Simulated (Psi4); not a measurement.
## Single-point calculation, with input and output: C5H10

System: C5H10, multiplicity 3.
Method: M06-L/6-31G*, UKS (Psi4 1.11).

The geometry is that of the parent species in another charge or spin state. The geometry comes from this level: PBE0-D4/def2-TZVP.

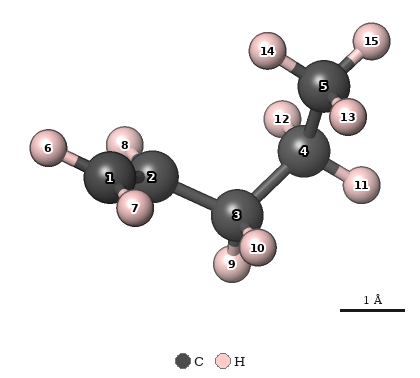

*The input geometry (ball-and-stick view, seen at a tilt; atoms are numbered from 1 in the order of the input).*

Bond lengths as drawn: C–C 1.33 to 1.53 Å and C–H 1.08 to 1.10 Å.

**The input (job.json)**
```
{
  "schema_name": "qcschema_input",
  "schema_version": 1,
  "molecule": {
    "schema_name": "qcschema_molecule",
    "schema_version": 2,
    "symbols": ["C", "C", "C", "C", "C", "H", "H", "H", "H", "H", "H", "H", "H", "H", "H"],
    "geometry": [-0.88023443, 2.82495158, 3.10160749, -0.20163378, 0.47148667, 2.57683054, 1.76368139, -0.28553762, 0.70222223, 0.72338716, -1.95870113, -1.41200336, -1.1653941, -0.60679106, -3.09707215, -2.3287095, 3.24390387, 4.48791057, 0.00075589, 4.42347091, 2.16335847, -1.14366225, -1.07525416, 3.55778737, 3.26620263, -1.31978473, 1.68620262, 2.63579, 1.40709007, -0.11017103, 2.3052769, -2.65090781, -2.5509413, -0.15968186, -3.63469923, -0.57428777, -0.29800981, 1.03141252, -4.01207754, -2.7820548, 0.07766774, -2.01085757, -1.87536421, -1.85382133, -4.5808851],
    "molecular_charge": 0,
    "molecular_multiplicity": 3,
    "fix_symmetry": "c1",
    "fix_com": true,
    "fix_orientation": true
  },
  "driver": "energy",
  "model": {
    "method": "m06-l",
    "basis": "6-31G*"
  },
  "keywords": {
    "reference": "uks",
    "puream": true,
    "e_convergence": 1e-09,
    "d_convergence": 1e-08,
    "scf_type": "pk",
    "dft_radial_points": 99,
    "dft_spherical_points": 590,
    "maxiter": 200,
    "scf_properties": ["MULLIKEN_CHARGES", "QUADRUPOLE", "LOWDIN_CHARGES"]
  }
}
```

Hardware: 1 thread of AMD EPYC (Zen 5), 64 GiB of memory available, shared host.

Command:
```bash
psi4 --qcschema job.json -n 1 --memory 1600MB
```

**Log**
```
Psi4 1.11 release

   => Loading Basis Set <=

    Name: 6-31G*
    Role: ORBITAL
    Keyword: BASIS

         ---------------------------------------------------------
                                   SCF
                              UKS Reference
                        1 Threads,   1525 MiB Core
         ---------------------------------------------------------

  ==> Geometry <==

    Molecular point group: c1
    Full point group: C1

    Geometry (in Bohr), charge = 0, multiplicity = 3:

       Center              X                  Y                   Z               Mass
    ------------   -----------------  -----------------  -----------------  -----------------
         C           -0.880234430000     2.824951580000     3.101607490000    12.000000000000
         C           -0.201633780000     0.471486670000     2.576830540000    12.000000000000
         C            1.763681390000    -0.285537620000     0.702222230000    12.000000000000
         C            0.723387160000    -1.958701130000    -1.412003360000    12.000000000000
         C           -1.165394100000    -0.606791060000    -3.097072150000    12.000000000000
         H           -2.328709500000     3.243903870000     4.487910570000     1.007825032230
         H            0.000755890000     4.423470910000     2.163358470000     1.007825032230
         H           -1.143662250000    -1.075254160000     3.557787370000     1.007825032230
         H            3.266202630000    -1.319784730000     1.686202620000     1.007825032230
         H            2.635790000000     1.407090070000    -0.110171030000     1.007825032230
         H            2.305276900000    -2.650907810000    -2.550941300000     1.007825032230
         H           -0.159681860000    -3.634699230000    -0.574287770000     1.007825032230
         H           -0.298009810000     1.031412520000    -4.012077540000     1.007825032230
         H           -2.782054800000     0.077667740000    -2.010857570000     1.007825032230
         H           -1.875364210000    -1.853821330000    -4.580885100000     1.007825032230

  Running in c1 symmetry.

  Rotational constants: A =      0.30450  B =      0.10047  C =      0.08558 [cm^-1]
  Rotational constants: A =   9128.56998  B =   3012.07983  C =   2565.69129 [MHz]
  Nuclear repulsion =  174.111530670141377

  Charge       = 0
  Multiplicity = 3
  Electrons    = 40
  Nalpha       = 21
  Nbeta        = 19

  ==> Algorithm <==

  SCF Algorithm Type is PK.
  DIIS enabled.
  MOM disabled.
  Fractional occupation disabled.
  Guess Type is SAD.
  Energy threshold   = 1.00e-09
  Density threshold  = 1.00e-08
  Integral threshold = 1.00e-12

  ==> Primary Basis <==

  Basis Set: 6-31G*
    Blend: 6-31G*
    Number of shells: 50
    Number of basis functions: 90
    Number of Cartesian functions: 95
    Spherical Harmonics?: true
    Max angular momentum: 2

  ==> DFT Potential <==

   => LibXC <=

    Version 7.1.2

   => Composite Functional: M06-L <=

    M06-L Meta-GGA XC Functional

    Deriv               =              1
    GGA                 =           TRUE
    Meta                =           TRUE

    Exchange Hybrid     =          FALSE
    MP2 Hybrid          =          FALSE

   => Exchange Functionals <=

    1.0000   XC_MGGA_X_M06_L

   => Correlation Functionals <=

    1.0000   XC_MGGA_C_M06_L

   => LibXC Density Thresholds  <==

    XC_MGGA_C_M06_L:  1.00E-12
    XC_MGGA_X_M06_L:  1.00E-15

   => Molecular Quadrature <=

    Radial Scheme          =       TREUTLER
    Pruning Scheme         =           NONE
    Nuclear Scheme         =       TREUTLER

    Blocking Scheme        =         OCTREE
    BS radius alpha        =              1
    Pruning alpha          =              1
    Radial Points          =             99
    Spherical Points       =            590
    Total Points           =         813575
    Total Blocks           =           5612
    Max Points             =            256
    Max Functions          =             90
    Weights Tolerance      =       1.00E-15

  ==> Integral Setup <==

  Using in-core PK algorithm.
   Calculation information:
      Number of atoms:                  15
      Number of AO shells:              50
      Number of primitives:            115
      Number of atomic orbitals:        95
      Number of basis functions:        90

      Integral cutoff                 1.00e-12
      Number of threads:                 1

  Performing in-core PK
  Using 16773120 doubles for integral storage.
  We computed 757037 shell quartets total.
  Whereas there are 813450 unique shell quartets.

  ==> DiskJK: Disk-Based J/K Matrices <==

    J tasked:                  Yes
    K tasked:                   No
    wK tasked:                  No
    Memory [MiB]:              500
    Schwarz Cutoff:          1E-12

  Cached 14.3% of DFT collocation blocks in 0.623 [GiB].

  Minimum eigenvalue in the overlap matrix is 4.4589948942E-03.
  Reciprocal condition number of the overlap matrix is 8.1348363903E-04.
    Using symmetric orthogonalization.

  ==> Pre-Iterations <==

  SCF Guess: Superposition of Atomic Densities via on-the-fly atomic UHF (no occupation information).

   -------------------------
    Irrep   Nso     Nmo
   -------------------------
     A         90      90
   -------------------------
    Total      90      90
   -------------------------

  ==> Iterations <==

                        Total Energy        Delta E     RMS |[F,P]|

   @UKS iter SAD:  -195.71623441165511   -1.95716e+02   0.00000e+00
   @UKS iter   1:  -195.88879962790278   -1.72565e-01   9.62072e-03 DIIS/ADIIS
   @UKS iter   2:  -195.63149733571171    2.57302e-01   1.24331e-02 DIIS/ADIIS
   @UKS iter   3:  -196.32237096761520   -6.90874e-01   7.59415e-04 DIIS/ADIIS
   @UKS iter   4:  -196.32432453963625   -1.95357e-03   3.95831e-04 DIIS/ADIIS
   @UKS iter   5:  -196.32491828518769   -5.93746e-04   1.50840e-04 DIIS/ADIIS
   @UKS iter   6:  -196.32500462334031   -8.63382e-05   5.62921e-05 DIIS
   @UKS iter   7:  -196.32501916606429   -1.45427e-05   1.34180e-05 DIIS
   @UKS iter   8:  -196.32501994710896   -7.81045e-07   5.07387e-06 DIIS
   @UKS iter   9:  -196.32502006066866   -1.13560e-07   1.71448e-06 DIIS
   @UKS iter  10:  -196.32502007328418   -1.26155e-08   5.64510e-07 DIIS
   @UKS iter  11:  -196.32502007469861   -1.41443e-09   1.74207e-07 DIIS
   @UKS iter  12:  -196.32502007484652   -1.47907e-10   4.04625e-08 DIIS
   @UKS iter  13:  -196.32502007485323   -6.70752e-12   2.14972e-08 DIIS
   @UKS iter  14:  -196.32502007485564   -2.41585e-12   7.94306e-09 DIIS
  Energy and wave function converged.

  ==> Post-Iterations <==

   Electrons on quadrature grid:
      Nalpha   =   21.0000073129 ; deviation = 7.313e-06
      Nbeta    =   19.0000045482 ; deviation = 4.548e-06
      Ntotal   =   40.0000118611 ; deviation = 1.186e-05

   @Spin Contamination Metric:   1.186499903E-02
   @S^2 Expected:                2.000000000E+00
   @S^2 Observed:                2.011864999E+00
   @S   Expected:                1.000000000E+00
   @S   Observed:                1.000000000E+00

    Orbital Energies [Eh]
    ---------------------

    Alpha Occupied:

       1A    -10.051662     2A    -10.050204     3A    -10.049269
       4A    -10.045057     5A    -10.039964     6A     -0.785858
       7A     -0.730442     8A     -0.648763     9A     -0.562297
      10A     -0.522229    11A     -0.434457    12A     -0.420313
      13A     -0.408410    14A     -0.372295    15A     -0.354051
      16A     -0.325642    17A     -0.319091    18A     -0.299779
      19A     -0.290253    20A     -0.278081    21A     -0.059343

    Alpha Virtual:

      22A      0.103690    23A      0.111898    24A      0.127152
      25A      0.144290    26A      0.151014    27A      0.159252
      28A      0.173597    29A      0.178533    30A      0.184795
      31A      0.191101    32A      0.217930    33A      0.242383
      34A      0.302090    35A      0.361043    36A      0.486458
      37A      0.506912    38A      0.519565    39A      0.538681
      40A      0.553823    41A      0.594613    42A      0.615769
      43A      0.642143    44A      0.657865    45A      0.665883
      46A      0.704948    47A      0.720224    48A      0.787047
      49A      0.807158    50A      0.838934    51A      0.856500
      52A      0.863787    53A      0.892395    54A      0.896166
      55A      0.922756    56A      0.925656    57A      0.940578
      58A      0.958448    59A      0.976503    60A      1.045712
      61A      1.096951    62A      1.186089    63A      1.295570
      64A      1.335079    65A      1.428057    66A      1.492594
      67A      1.529705    68A      1.606019    69A      1.631611
      70A      1.721938    71A      1.751908    72A      1.863348
      73A      1.891046    74A      1.929255    75A      1.949002
      76A      1.963877    77A      2.039516    78A      2.102157
      79A      2.148531    80A      2.188755    81A      2.248232
      82A      2.291438    83A      2.295083    84A      2.379710
      85A      2.475638    86A      2.516202    87A      2.617967
      88A      2.724357    89A      2.797596    90A      2.906706

    Beta Occupied:

       1A    -10.052405     2A    -10.049045     3A    -10.039853
       4A    -10.034771     5A    -10.030996     6A     -0.759760
       7A     -0.698923     8A     -0.634746     9A     -0.549741
      10A     -0.493026    11A     -0.419992    12A     -0.413567
      13A     -0.398769    14A     -0.363986    15A     -0.349475
      16A     -0.312770    17A     -0.308476    18A     -0.296993
      19A     -0.285469

    Beta Virtual:

      20A     -0.150069    21A      0.070179    22A      0.104186
      23A      0.108868    24A      0.128483    25A      0.138896
      26A      0.149592    27A      0.158915    28A      0.173147
      29A      0.183303    30A      0.183949    31A      0.201589
      32A      0.220979    33A      0.245699    34A      0.311425
      35A      0.361601    36A      0.496005    37A      0.519834
      38A      0.527106    39A      0.545274    40A      0.557786
      41A      0.618601    42A      0.638956    43A      0.662385
      44A      0.675571    45A      0.689237    46A      0.709432
      47A      0.737375    48A      0.783462    49A      0.803415
      50A      0.808003    51A      0.847448    52A      0.859294
      53A      0.864419    54A      0.889083    55A      0.898325
      56A      0.923455    57A      0.934920    58A      0.953675
      59A      0.969981    60A      1.043137    61A      1.095274
      62A      1.175412    63A      1.291240    64A      1.361026
      65A      1.475754    66A      1.501816    67A      1.532288
      68A      1.636941    69A      1.652755    70A      1.727323
      71A      1.776355    72A      1.826772    73A      1.892936
      74A      1.945097    75A      1.961358    76A      1.977276
      77A      2.056478    78A      2.121011    79A      2.164795
      80A      2.195912    81A      2.255431    82A      2.301479
      83A      2.321808    84A      2.393832    85A      2.524346
      86A      2.544660    87A      2.635580    88A      2.723212
      89A      2.754916    90A      2.908056

    Final Occupation by Irrep:
              A
    DOCC [    19 ]
    SOCC [     2 ]
    NA   [    21 ]
    NB   [    19 ]

  @UKS Final Energy:  -196.32502007485564

   => Energetics <=

    Nuclear Repulsion Energy =            174.1115306701413772
    One-Electron Energy =                -607.0537539180456861
    Two-Electron Energy =                 267.5684878695589077
    DFT Exchange-Correlation Energy =     -30.9512846965102746
    Empirical Dispersion Energy =           0.0000000000000000
    VV10 Nonlocal Energy =                  0.0000000000000000
    Total Energy =                       -196.3250200748556438

  UHF NO Occupations:
  HONO-2 :   19  A 1.9972855
  HONO-1 :   20  A 1.0000000
  HONO-0 :   21  A 1.0000000
  LUNO+0 :   22  A 0.0027145
  LUNO+1 :   23  A 0.0018201
  LUNO+2 :   24  A 0.0006202
  LUNO+3 :   25  A 0.0003364

Computation Completed

Properties will be evaluated at   0.000000,   0.000000,   0.000000 [a0]

Properties computed using the SCF density matrix

 Multipole Moments:

 ------------------------------------------------------------------------------------
     Multipole            Electronic (a.u.)      Nuclear  (a.u.)        Total (a.u.)
 ------------------------------------------------------------------------------------

 L = 1.  Multiply by 2.5417464519 to convert [e a0] to [Debye]
 Dipole X            :         -1.0321644            1.0593804            0.0272160
 Dipole Y            :         -2.3941850            2.3215285           -0.0726566
 Dipole Z            :         -9.3112187            9.2855472           -0.0256715
 Magnitude           :                                                    0.0817234

 L = 2.  Multiply by 1.3450342976 to convert [e a0^2] to [Debye ang]
 Quadrupole XX       :       -100.6302043           75.8765896          -24.7536147
 Quadrupole XY       :         32.5230308          -32.2706659            0.2523649
 Quadrupole XZ       :         -4.5917959            3.7506176           -0.8411783
 Quadrupole YY       :       -159.2270977          134.6460913          -24.5810064
 Quadrupole YZ       :       -117.8568664          117.4972011           -0.3596653
 Quadrupole ZZ       :       -283.2169373          258.3291603          -24.8877770
 Traceless XX        :         80.3945421          -80.4073575           -0.0128154
 Traceless YY        :         21.7976487          -21.6378558            0.1597930
 Traceless ZZ        :       -102.1921909          102.0452132           -0.1469776

 ------------------------------------------------------------------------------------
  Mulliken Charges: (a.u.)
   Center  Symbol    Alpha    Beta     Spin     Total
       1     C     3.76698  2.64576  1.12122 -0.41274
       2     C     3.57792  2.50527  1.07266 -0.08319
       3     C     3.12981  3.21715 -0.08734 -0.34696
       4     C     3.16481  3.11765  0.04716 -0.28246
       5     C     3.26463  3.25068  0.01395 -0.51532
       6     H     0.37532  0.44444 -0.06912  0.18024
       7     H     0.37909  0.44691 -0.06782  0.17400
       8     H     0.38623  0.46049 -0.07426  0.15328
       9     H     0.43702  0.39203  0.04499  0.17095
      10     H     0.42443  0.42426  0.00017  0.15131
      11     H     0.42954  0.42048  0.00906  0.14998
      12     H     0.42121  0.42385 -0.00263  0.15494
      13     H     0.41762  0.41717  0.00045  0.16520
      14     H     0.41281  0.42059 -0.00778  0.16660
      15     H     0.41256  0.41327 -0.00070  0.17417

   Total alpha = 21.00000, Total beta = 19.00000, Total charge = -0.00000

  Lowdin Charges: (a.u.)
   Center  Symbol    Alpha    Beta     Spin     Total
       1     C     3.66106  2.60282  1.05824 -0.26389
       2     C     3.55903  2.59971  0.95932 -0.15873
       3     C     3.11335  3.12337 -0.01002 -0.23671
       4     C     3.14078  3.09263  0.04815 -0.23342
       5     C     3.19397  3.18508  0.00888 -0.37905
       6     H     0.41307  0.44916 -0.03609  0.13778
       7     H     0.41543  0.45112 -0.03570  0.13345
       8     H     0.41829  0.45625 -0.03796  0.12546
       9     H     0.45505  0.41113  0.04393  0.13382
      10     H     0.43999  0.43984  0.00014  0.12017
      11     H     0.44407  0.43889  0.00519  0.11704
      12     H     0.43925  0.44061 -0.00136  0.12014
      13     H     0.43721  0.43692  0.00029  0.12587
      14     H     0.43510  0.43774 -0.00264  0.12716
      15     H     0.43435  0.43474 -0.00039  0.13091

  Total alpha = 21.00000, Total beta = 19.00000, Total charge = -0.00000

	total time  =         82 seconds =       1.37 minutes

    Psi4 run time: 0:01:22.56
```

**File result.json**
```
{
 "driver": "energy",
 "model": {
  "method": "m06-l",
  "basis": "6-31G*"
 },
 "success": true,
 "return_result": -196.32502007485564,
 "properties": {
  "calcinfo_nbasis": 90,
  "calcinfo_nmo": 90,
  "calcinfo_nalpha": 21,
  "calcinfo_nbeta": 19,
  "calcinfo_natom": 15,
  "nuclear_repulsion_energy": 174.11153067014138,
  "return_energy": -196.32502007485564,
  "scf_one_electron_energy": -607.0537539180457,
  "scf_two_electron_energy": 267.5684878695589,
  "scf_xc_energy": -30.951284696510275,
  "scf_dipole_moment": [0.027216000322173528, -0.0726565505024035, -0.025671463717332088],
  "scf_total_energy": -196.32502007485564,
  "scf_iterations": 14
 }
}
```

**Results in brief**

```csv
quantity,value
outcome,converged
total energy,−196.325020 hartree
basis functions,90
⟨S²⟩,2.012
dipole moment,0.21 D
wall time,83 s
peak memory,1 GiB
```
